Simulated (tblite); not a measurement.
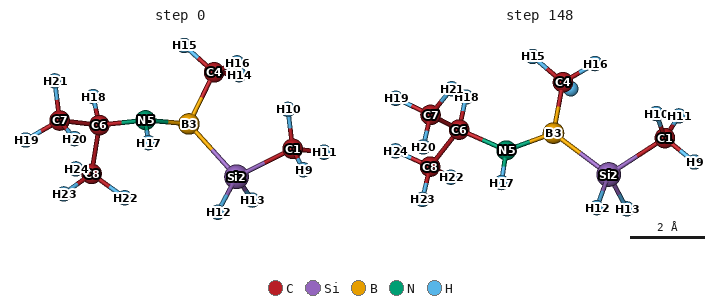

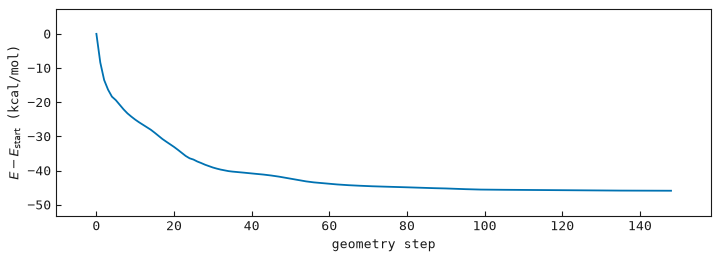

First and last geometry of a relaxation of C5H16BNSi, with the history of the run. A ball-and-stick model, seen face on.

All numbers below come from tblite 0.8.0, GFN2-xTB geometry optimisation, gas phase. 

**What do the curves and the structures tell?**

It converged. The atom that moves furthest after the best rigid fit is H22 (1.58 Å). By element the largest moves are H 1.58 Å, N 0.93 Å, C 0.69 Å, Si 0.61 Å, B 0.40 Å. Among the contacts that change: B3–N5 1.505 → 1.385 Å, C1–Si2 1.864 → 1.907 Å, C1–H9 1.121 → 1.085 Å, N5–H17 1.047 → 1.012 Å. Bond angles that change, for instance: B3–N5–C6 113.3° → 130.8°, H12–Si2–H13 112.2° → 102.9°, B3–C4–H15 106.6° → 115.0°. Among other motions, groups turn about C1–Si2 by about 50°, C6–C8 by about 50°, C6–C7 by about 25°. After 148 geometry steps the energy has fallen by 45.9 kcal/mol. The run took 2.2 s on 1 thread of Arm Neoverse N1, on a shared host.
